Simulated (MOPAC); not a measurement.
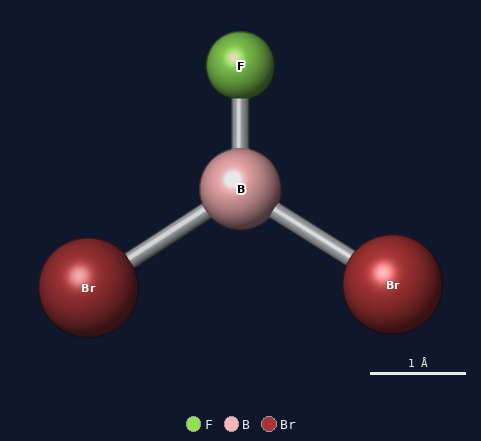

**Figure 1.** The structure (ball-and-stick view, seen on its broad side). Bond lengths as drawn: B–Br 1.91 Å and B–F 1.31 Å.

Frequency calculation, with input and output: BBr2F

- system: BBr2F
- method: AM1, closed shell (MOPAC 23.2.5)

The geometry was optimised with AM1.

## Input (mol.mop)
```
am1 force thermo(200,600,200) singlet threads=1 aux(precision=6)
frequencies of BBr2F
FB(Br)Br
F 1.385921 1 0.480565 1 0.378293 1
B 0.194667 1 0.059582 1 0.048645 1
Br -0.516945 1 -1.597873 1 0.672912 1
Br -0.965623 1 1.054941 1 -1.094225 1
```

Run on 1 thread of Arm Neoverse N1, 98 GiB of memory available, shared host.

Launched with:
```bash
mopac mol.mop
```

## What the program printed
```
MOPAC v23.2.5
AM1 CALCULATION RESULTS

 *  AM1        - The AM1 Hamiltonian to be used
 *  SINGLET    - SPIN STATE DEFINED AS A SINGLET
 *  FORCE      - FORCE CALCULATION SPECIFIED
 *  THREADS=1  - MULTI-THREADING NOT USED
 *  AUX        - OUTPUT AUXILIARY INFORMATION
 *  THERMO     - THERMODYNAMIC QUANTITIES TO BE CALCULATED
am1 force thermo(200,600,200) singlet threads=1 aux(precision=6)
 frequencies of BBr2F
 FB(Br)Br
   ATOM   CHEMICAL          X               Y               Z
  NUMBER   SYMBOL      (ANGSTROMS)     (ANGSTROMS)     (ANGSTROMS)

     1       F          1.38592100  *   0.48056500  *   0.37829300  *
     2       B          0.19466700  *   0.05958200  *   0.04864500  *
     3      Br         -0.51694500  *  -1.59787300  *   0.67291200  *
     4      Br         -0.96562300  *   1.05494100  *  -1.09422500  *

          CARTESIAN COORDINATES

    NO.       ATOM           X           Y           Z

     1         F          1.3859      0.4806      0.3783
     2         B          0.1947      0.0596      0.0486
     3        Br         -0.5169     -1.5979      0.6729
     4        Br         -0.9656      1.0549     -1.0942

           Empirical Formula: F B Br2  =     4 atoms

      MOLECULAR POINT GROUP   :   C2v

 SINGLET STATE CALCULATION

      RHF CALCULATION, NO. OF DOUBLY OCCUPIED LEVELS = 12

          HEAT OF FORMATION =    -113.868487 KCALS/MOLE

          CARTESIAN COORDINATE DERIVATIVES

   NUMBER  ATOM         X            Y            Z

     1       F      0.080435     0.009926    -0.019526
     2       B     -0.077413    -0.016137     0.044374
     3      Br     -0.003557    -0.009984    -0.012427
     4      Br      0.000535     0.016195    -0.012421

 DIPOLE           X         Y         Z       TOTAL
 POINT-CHG.     0.151    -0.000     0.000     0.151
 HYBRID        -0.845    -0.000     0.000     0.845
 SUM           -0.694    -0.000     0.001     0.694

          GRADIENT NORM =   0.12592

          MOLECULAR WEIGHT =  189.62

          ROTATIONAL CONSTANTS IN CM(-1)

          A =    0.17114117   B =    0.04072256   C =    0.03289523

           PRINCIPAL MOMENTS OF INERTIA IN UNITS OF 10**(-40)*GRAM-CM**2

          A =      163.5653   B =      687.4016   C =      850.9669

          ORIENTATION OF MOLECULE IN FORCE CALCULATION

    NO.       ATOM         X         Y         Z

     1          F      -2.0397   -0.0001    0.0003
     2          B      -0.7339   -0.0001    0.0003
     3         Br       0.2920    1.6095    0.0003
     4         Br       0.2922   -1.6095   -0.0004

    FIRST DERIVATIVES WILL BE USED IN THE CALCULATION OF SECOND DERIVATIVES

          ESTIMATED TIME TO COMPLETE CALCULATION =        0.19 SECONDS

    FOR POINT-GROUP C2v  THERE ARE   4 UNIQUE SYMMETRY FUNCTIONS.

 STEP:   1 TIME =     0.00 SECS, INTEGRAL =      0.00 TIME LEFT: 172800.00
 STEP:   2 TIME =     0.00 SECS, INTEGRAL =      0.00 TIME LEFT: 172800.00
 STEP:   3 TIME =     0.01 SECS, INTEGRAL =      0.01 TIME LEFT: 172799.99
 STEP:   4 TIME =     0.00 SECS, INTEGRAL =      0.01 TIME LEFT: 172799.99
 STEP:   5 TIME =     0.01 SECS, INTEGRAL =      0.02 TIME LEFT: 172799.98
 STEP:   6 TIME =     0.00 SECS, INTEGRAL =      0.02 TIME LEFT: 172799.98
 STEP:   7 TIME =     0.01 SECS, INTEGRAL =      0.02 TIME LEFT: 172799.98
 STEP:   8 TIME =     0.00 SECS, INTEGRAL =      0.02 TIME LEFT: 172799.98
 STEP:   9 TIME =     0.01 SECS, INTEGRAL =      0.03 TIME LEFT: 172799.97
 STEP:  10                       INTEGRAL =      0.03 TIME LEFT: 172799.97
 STEP:  11                       INTEGRAL =      0.03 TIME LEFT: 172799.97
 STEP:  12                       INTEGRAL =      0.03 TIME LEFT: 172799.97

(To convert to Hartree/Bohr^2, multiply by (10^(-21) x N x a0^2)/(4.184 x 627.51) =  0.0642)

           FORCE MATRIX IN MILLIDYNES/ANGSTROM

                  F  1       B  2      Br  3      Br  4
 ------------------------------------------------------
     F    1  14.699354
     B    2  13.379589  16.281795
    Br    3   1.047268   3.124333   4.285494
    Br    4   1.047081   3.124389   0.500294   4.285494

          HEAT OF FORMATION =    -113.868487 KCALS/MOLE

          ZERO POINT ENERGY       6.243 KCAL/MOL

           NORMAL COORDINATE ANALYSIS (Total motion = 1 Angstrom)

   Root No.       1         2         3         4         5         6

                 1 A1      1 B2      1 B1      2 A1      2 B2      3 A1

                 171.6     344.3     511.6     513.0     946.7    1879.6

           1   -0.2500   -0.0000   -0.0000    0.4026    0.0000   -0.3458
           2   -0.0000    0.6732    0.0000    0.0000   -0.0500   -0.0000
           3    0.0001    0.0002   -0.1888   -0.0001   -0.0000    0.0000
           4   -0.2540    0.0000    0.0001    0.3674   -0.0001    0.6451
           5   -0.0000   -0.0528   -0.0002    0.0000    0.8350    0.0000
           6    0.0000   -0.0000    0.7541   -0.0001    0.0002   -0.0001
           7    0.0469   -0.1137   -0.0000   -0.0727   -0.0274   -0.0025
           8   -0.2435   -0.0765    0.0000   -0.0891   -0.0505   -0.0038
           9   -0.0001   -0.0000   -0.0286   -0.0000    0.0000    0.0000
          10    0.0469    0.1137   -0.0000   -0.0727    0.0274   -0.0025
          11    0.2435   -0.0765    0.0000    0.0891   -0.0505    0.0038
          12    0.0000   -0.0000   -0.0286    0.0000   -0.0000    0.0000

           MASS-WEIGHTED COORDINATE ANALYSIS (NORMAL COORDINATES)

   Root No.       1         2         3         4         5         6

                 1 A1      1 B2      1 B1      2 A1      2 B2      3 A1

                 171.6     344.3     511.6     513.0     946.7    1879.6

           1   -0.3185   -0.0001   -0.0001    0.6804    0.0000   -0.5791
           2   -0.0000    0.8601    0.0001    0.0000   -0.0765   -0.0000
           3    0.0001    0.0002   -0.3121   -0.0001   -0.0000    0.0000
           4   -0.2440    0.0000    0.0002    0.4683   -0.0001    0.8149
           5   -0.0000   -0.0509   -0.0002    0.0000    0.9639    0.0001
           6    0.0000   -0.0000    0.9401   -0.0001    0.0002   -0.0002
           7    0.1226   -0.2978   -0.0000   -0.2520   -0.0860   -0.0087
           8   -0.6360   -0.2004    0.0000   -0.3088   -0.1586   -0.0130
           9   -0.0002   -0.0000   -0.0968   -0.0000    0.0000    0.0000
          10    0.1225    0.2979   -0.0000   -0.2520    0.0860   -0.0087
          11    0.6360   -0.2003    0.0000    0.3087   -0.1586    0.0130
          12    0.0001   -0.0001   -0.0968    0.0001   -0.0001    0.0000

          DESCRIPTION OF VIBRATIONS

 VIBRATION          1    1A1         ATOM PAIR     ENERGY CONTRIBUTION    RADIAL
 FREQUENCY           171.56         B 2 -- Br4         +39.2% (222.3%)     21.4%
 TRANSITION DIPOLE   0.5814         B 2 -- Br3         +39.2% (222.3%)     21.4%
 TRAVEL (Ang.)       0.1177         Br3 -- Br4         +13.5% (130.7%)    100.0%
 REDUCED MASS       28.3579         F 1 -- B 2          +8.2% (101.5%)    100.0%
 EFFECTIVE MASS     99.5746
 FORCE CONSTANT      0.4918

 VIBRATION          2    1B2         ATOM PAIR     ENERGY CONTRIBUTION    RADIAL
 FREQUENCY           344.33         F 1 -- B 2         +69.1% ( 80.7%)      0.0%
 TRANSITION DIPOLE   1.0689         Br3 -- Br4         +17.6% ( 40.7%)      0.0%
 TRAVEL (Ang.)       0.1225         B 2 -- Br4          +6.6% ( 25.0%)     73.7%
 REDUCED MASS       13.0488         B 2 -- Br3          +6.6% ( 25.0%)     73.7%
 EFFECTIVE MASS     33.1797
 FORCE CONSTANT      0.9115

 VIBRATION          3    1B1         ATOM PAIR     ENERGY CONTRIBUTION    RADIAL
 FREQUENCY           511.56         F 1 -- B 2         +37.6% ( 98.1%)      0.0%
 TRANSITION DIPOLE   1.1642         B 2 -- Br4         +31.2% ( 89.3%)      0.0%
 TRAVEL (Ang.)       0.1235         B 2 -- Br3         +31.2% ( 89.3%)      0.0%
 REDUCED MASS        8.6393
 EFFECTIVE MASS     12.2365
 FORCE CONSTANT      1.3321

 VIBRATION          4    2A1         ATOM PAIR     ENERGY CONTRIBUTION    RADIAL
 FREQUENCY           513.04         B 2 -- Br3         +44.0% (147.9%)     68.3%
 TRANSITION DIPOLE   1.2079         B 2 -- Br4         +44.0% (147.9%)     68.3%
 TRAVEL (Ang.)       0.1234         F 1 -- B 2          +9.7% ( 69.3%)    100.0%
 REDUCED MASS        8.6251         Br3 -- Br4          +2.3% ( 34.0%)    100.0%
 EFFECTIVE MASS     33.0869
 FORCE CONSTANT      1.3375

 VIBRATION          5    2B2         ATOM PAIR     ENERGY CONTRIBUTION    RADIAL
 FREQUENCY           946.73         B 2 -- Br4         +33.9% ( 96.3%)     77.8%
 TRANSITION DIPOLE   5.1467         B 2 -- Br3         +33.9% ( 96.3%)     77.8%
 TRAVEL (Ang.)       0.0866         F 1 -- B 2         +32.0% ( 93.6%)      0.0%
 REDUCED MASS        9.5003         Br3 -- Br4          +0.2% (  7.7%)      0.0%
 EFFECTIVE MASS     13.4549
 FORCE CONSTANT      5.0169

 VIBRATION          6    3A1         ATOM PAIR     ENERGY CONTRIBUTION    RADIAL
 FREQUENCY          1879.58         F 1 -- B 2         +52.4% (100.0%)    100.0%
 TRANSITION DIPOLE   5.4573         B 2 -- Br4         +23.8% ( 67.3%)     30.3%
 TRAVEL (Ang.)       0.0721         B 2 -- Br3         +23.8% ( 67.3%)     30.3%
 REDUCED MASS        6.9049
 EFFECTIVE MASS     13.3306
 FORCE CONSTANT     14.3724

      SYMMETRY NUMBER FOR POINT-GROUP C2v =  2

          SYSTEM IS A GROUND STATE

 FB(Br)Br
 frequencies of BBr2F

          MOLECULE IS NOT LINEAR

          THERE ARE  6 GENUINE VIBRATIONS IN THIS SYSTEM
          THIS THERMODYNAMICS CALCULATION IS LIMITED TO
          MOLECULES WHICH HAVE NO INTERNAL ROTATIONS

                    CALCULATED THERMODYNAMIC PROPERTIES
                                          *
   TEMP. (K)   PARTITION FUNCTION   H.O.F.    ENTHALPY  HEAT CAPACITY ENTROPY
                                   KCAL/MOL   CAL/MOLE    CAL/K/MOL  CAL/K/MOL

 298.00  VIB.     0.2641D+01                   909.4358     6.3656     4.9815
         ROT.     0.1745D+06                   888.2803     2.9808    26.9654
         INT.     0.4607D+06                  1797.7161     9.3464    31.9468
         TRA.     0.2524D+28                  1480.4672     4.9680    41.6230
         TOT.                     -113.868    3278.1833    14.3144    73.5698

 200.00  VIB.     0.1622D+01                   370.0396     4.5007     2.8113
         ROT.     0.9593D+05                   596.1613     2.9808    25.7767
         INT.     0.1556D+06                   966.2008     7.4815    28.5880
         TRA.     0.1388D+28                   993.6021     4.9680    39.6419
         TOT.                     -115.187    1959.8030    12.4495    68.2299

 400.00  VIB.     0.4470D+01                  1626.9207     7.6185     7.0431
         ROT.     0.2713D+06                  1192.3226     2.9808    27.8428
         INT.     0.1213D+07                  2819.2432    10.5993    34.8859
         TRA.     0.3926D+28                  1987.2043     4.9680    43.0854
         TOT.                     -112.340    4806.4475    15.5673    77.9714

 600.00  VIB.     0.1189D+02                  3315.1511     9.1185    10.4452
         ROT.     0.4984D+06                  1788.4838     2.9808    29.0514
         INT.     0.5927D+07                  5103.6349    12.0993    39.4967
         TRA.     0.7212D+28                  2980.8064     4.9680    45.0998
         TOT.                     -109.062    8084.4413    17.0673    84.5965

   *: NOTE: HEATS OF FORMATION ARE RELATIVE TO THE
            ELEMENTS IN THEIR STANDARD STATE AT 298K
              (=  Standard Enthalpy of Formation).

            Hvib:  Zero-point energy is not included.
                   frequencies of less than zero cm-1 are not included.
            Hrot = (3/2)RT
            Htra = (3/2)RT + pV = (5/2)RT

            Heat capacity is Cp, not Cv

           FORCE CONSTANT IN CARTESIAN COORDINATES (Millidynes/A)

    ATOM   CHEMICAL       X               Y               Z
   NUMBER   SYMBOL  FORCE CONSTANT  FORCE CONSTANT  FORCE CONSTANT

      1       F       14.659693        1.040210        0.284070
      2       B       15.322423        5.305453        1.473413
      3      Br        1.627815        3.055990        0.115471
      4      Br        1.628260        3.055545        0.115472

 *                    *
 * JOB ENDED NORMALLY *
 *                    *

 TOTAL JOB TIME:             0.05 SECONDS

 == MOPAC DONE ==
```

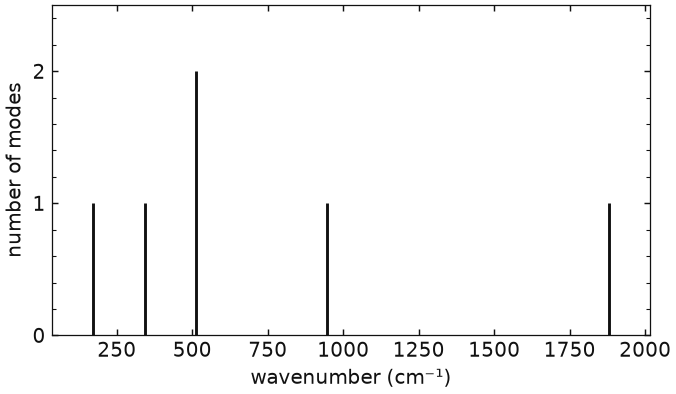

**Figure 2.** Harmonic vibrational wavenumbers from the force constants; neighbouring modes closer than 8 cm⁻¹ are counted in one stick. 6 modes from 172 to 1880 cm⁻¹, none imaginary.

## Key numbers

- outcome: converged
- heat of formation: −113.87 kcal/mol
- basis functions: 16
- zero-point energy: 0.009948 hartree
- wavenumbers, lowest and highest: 172 and 1880 cm⁻¹
- peak memory: 0.081 GiB

## Notes

MOPAC's energies along a path are heats of formation.
